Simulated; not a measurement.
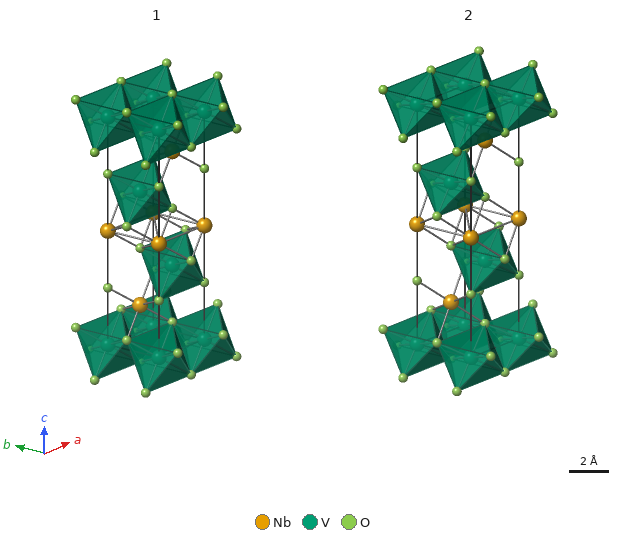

Two geometries of solid NbVO2 (a generated structure, set up in R-3m) (coarse preliminary run), drawn at one scale. One is the start of a relaxation, the other its converged end. Style: polyhedral. Shown: the conventional cell (3 times the calculation's cell), from a free direction. Lengths and directions refer to the drawn axes.

These are results of DFT PBE, scalar-relativistic, plane waves, PAW, not measurements. Set-up: plane-wave cutoff 420 eV; k-point mesh 9 × 9 × 9; occupations gaussian; smearing width 0.1 eV; collinear spin; cell and atoms relaxed; force threshold 0.05 eV/Å; at most 80 steps.

> Which geometry has the lower energy?

Structure 2 is the relaxed one. The energy falls by 342 meV per atom in 5 accepted moves (7 points after the start). Largest force component: 3 eV/Å at the start, 0.032 eV/Å at the end. The pressure goes from 49.73 to −0.04 GPa. The SCF was repeated twice at an unchanged geometry on a basis and grid sized afresh for the cell, which shifted the energy by 12.8 meV per atom at most. The largest moves relative to the cell, 0.21 Å, are those of O atoms. Nb and V stay in place. The volume changes by +17.1 %, with a = b 2.935 → 3.096 Å (+5.5 %), c 14.379 → 15.133 Å (+5.2 %). Among the contacts that change: Nb–O 2.075 → 2.317 Å, V–V 2.935 → 3.096 Å, Nb–Nb 2.935 → 3.096 Å, Nb–V 2.935 → 3.091 Å. Bond angles that change, for instance: Nb–O–V 180.0° → 170.9°, O–V–O 90.0° → 96.7°, V–O–V 90.0° → 96.7°. The space group stays R-3m (No. 166). The run took about 110 core-seconds on a shared host.
